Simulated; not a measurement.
# Match the bands to the compounds

GeCl₂, SnCl₂ and PbCl₂ in single layers of one structure, each computed with PBE. They differ in one element alone, Ge, Sn and Pb, which stand in one column of the periodic table. Each panel has its zero at its own valence-band top.

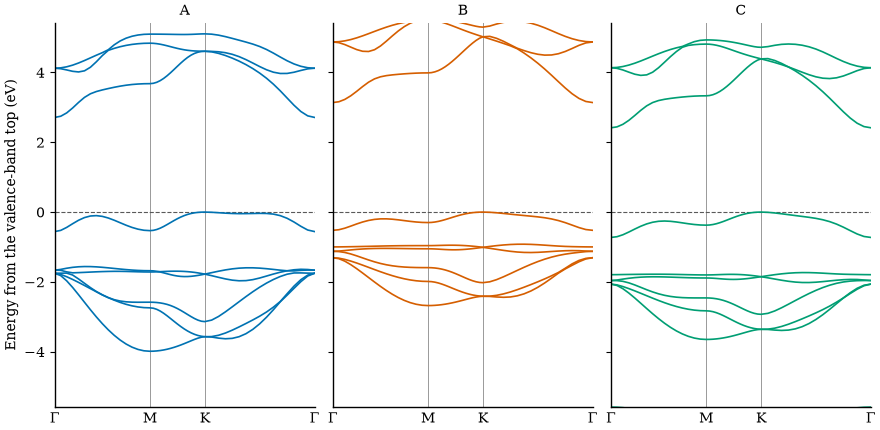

**Which panel shows which compound? In these runs the gaps are 2.71 eV for GeCl₂, 2.42 eV for SnCl₂ and 3.14 eV for PbCl₂.**

A is GeCl₂, B is PbCl₂ and C is SnCl₂.

| compound | a (Å) | gap on the path (eV) | kind | valence top | conduction bottom |
| --- | --- | --- | --- | --- | --- |
| GeCl₂ | 3.89 | 2.71 | indirect | K | Γ |
| SnCl₂ | 4.23 | 2.42 | indirect | K | Γ |
| PbCl₂ | 4.37 | 3.14 | indirect | K | Γ |

All three gaps are indirect on this path. Spin–orbit coupling is left out, which matters most for the heaviest of them.

Wall times of the underlying runs (SCF, bands and DOS, 3 atoms, k-mesh 18×18×1, cutoff 420 eV), on shared hosts:

| level | formula | hardware | wall time |
| --- | --- | --- | --- |
| PBE-D3(BJ) | GeCl2 | 2 threads of Arm Neoverse V1 | 19 s |
| PBE-D3(BJ) | SnCl2 | 2 threads of Arm Neoverse V1 | 28 s |
| PBE-D4 | PbCl2 | 2 threads of Arm Neoverse V2 | 24 s |
